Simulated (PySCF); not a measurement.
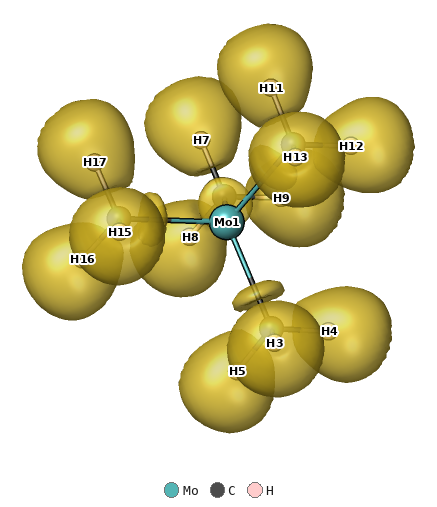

The picture shows: C₄H₁₂Mo (MoMe4) (triplet). Isosurface of the ELF at 0.8 (yellow), seen at an oblique angle. Core shells and regions of very low density are left out.

Geometry: PBE0-D3(BJ)/def2-SVP.

The calculation used PySCF 2.14.0, PBE0/pcH-1 Mo:dyall-v2z, SCF density, gas phase, X2C.

```yaml
atoms:
  - { symbol: Mo, position_ang: [-0.0015, -0.0064, 0.0049] }
  - { symbol: C, position_ang: [-0.0072, -0.0218, 2.0908] }
  - { symbol: H, position_ang: [-1.0443, -0.0093, 2.4753] }
  - { symbol: H, position_ang: [0.5189, 0.8669, 2.4870] }
  - { symbol: H, position_ang: [0.4960, -0.9251, 2.4828] }
  - { symbol: C, position_ang: [1.9669, 0.0114, -0.6825] }
  - { symbol: H, position_ang: [1.9925, 0.0259, -1.7881] }
  - { symbol: H, position_ang: [2.5173, -0.8830, -0.3359] }
  - { symbol: H, position_ang: [2.4976, 0.9084, -0.3121] }
  - { symbol: C, position_ang: [-0.9818, 1.7047, -0.6755] }
  - { symbol: H, position_ang: [-0.9866, 1.7416, -1.7808] }
  - { symbol: H, position_ang: [-0.4818, 2.6170, -0.3004] }
  - { symbol: H, position_ang: [-2.0311, 1.7164, -0.3259] }
  - { symbol: C, position_ang: [-0.9816, -1.7001, -0.7180] }
  - { symbol: H, position_ang: [-2.0304, -1.7186, -0.3674] }
  - { symbol: H, position_ang: [-0.4844, -2.6244, -0.3698] }
  - { symbol: H, position_ang: [-0.9869, -1.7043, -1.8240] }
```

### Describe the localisation domains.

The ELF exceeds this value in twelve regions around hydrogen nuclei and four lobes of the valence shell of C pointing towards Mo (polar bonds). Profiles from the grid: C–Mo (2.09 Å): the ELF peaks at about 0.90 in the valence shell of C, 0.7 Å from its nucleus, and is about 0.50 at the midpoint. C–H (1.11 Å): the ELF climbs to about 1 towards the hydrogen, as it does in any bond to H: a covalent bond by its length.

Run time: the PySCF run behind this (17 atoms in its input) needed 10 min on one thread of Arm Neoverse V2, with a peak memory of 1.7 GiB. The host was shared with other jobs.
